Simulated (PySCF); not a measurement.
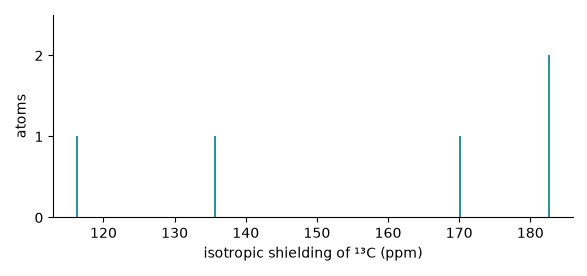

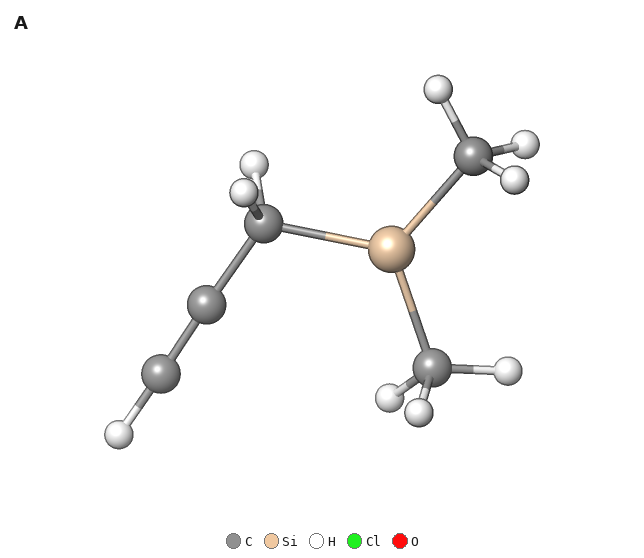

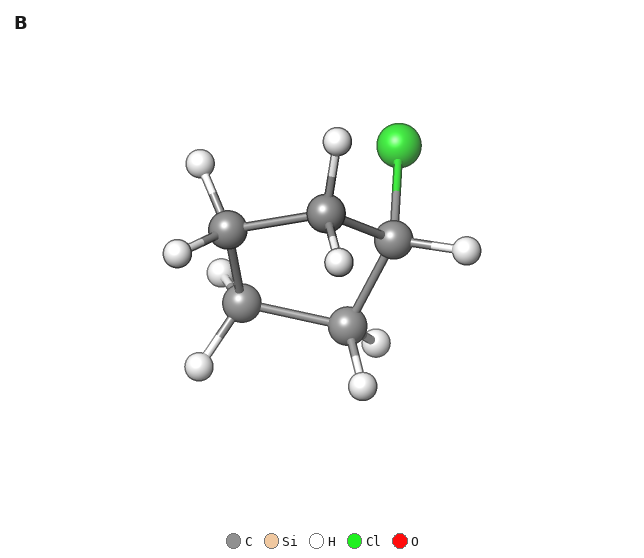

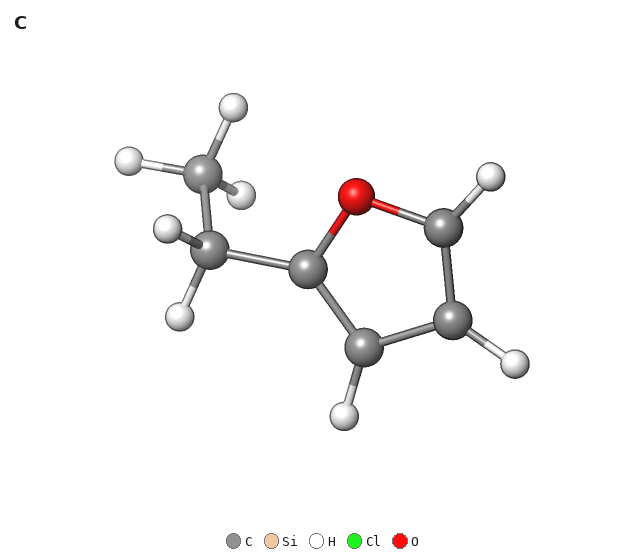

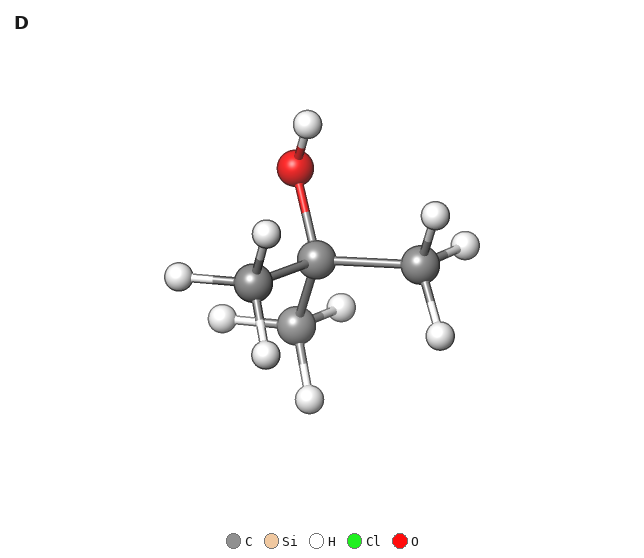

The sticks are computed shieldings of one of the molecules, for one fixed geometry (PBE0-D3(BJ)/def2-SVP) with near-equal lines merged to their mean. Low shielding means a high chemical shift. Method: GIAO PBE0/6-31G* NMR shielding, non-relativistic, gas phase (PySCF 2.14.0).

> Which molecule gives this pattern?

A, `C#CC[Si+](C)C`. Its 5 C atoms give lines at 116.2, 135.7, 170.2, 182.6 (2 atoms) ppm.

Cost: 4 timed runs behind this (PBE0/6-31G* NMR shielding; inputs of 15 atoms) took 8.1 to 20 s of wall time each, on one thread (processor not recorded).
